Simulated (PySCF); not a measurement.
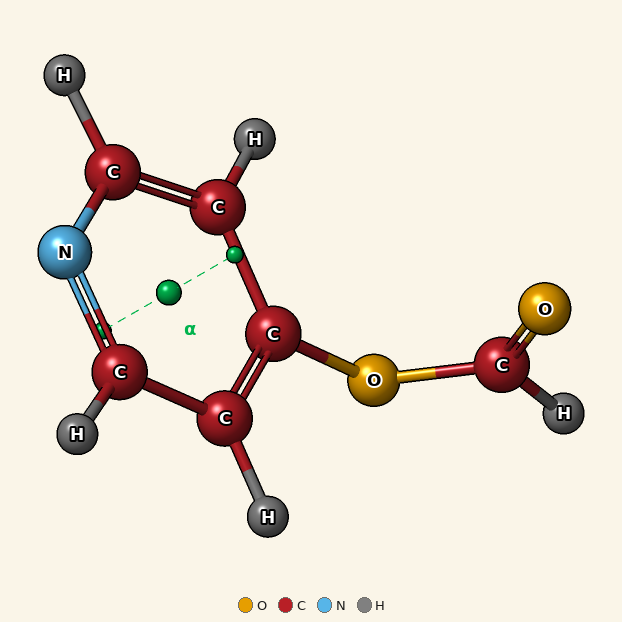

The small points mark where nucleus-independent chemical shifts (NICS) were computed: at the centre of each lettered ring and 1 Å above and below it. Geometry: an image of a reaction path computed with GFN2-xTB, not a minimum. Properties computed with GIAO PBE0/pcSseg-1 NMR shielding, non-relativistic, gas phase (PySCF 2.14.0).

Give NICS(0), NICS(1) and the out-of-plane component NICS(1)zz for each ring (means of the two sides).

```json
{"ring": "α", "members": "C5N", "NICS(0)": "−8.8", "NICS(1)": "−11.3", "NICS(1)zz": "−28.9"}
```

Values in ppm.

> What do the values say about the ring currents?

Ring α: diatropic, as in an aromatic ring. NICS is one index among several.

Time and hardware: the PBE0/pcSseg-1 NMR shielding run behind this (14 atoms in its input) took 20 s (wall time) on one thread (processor not recorded).
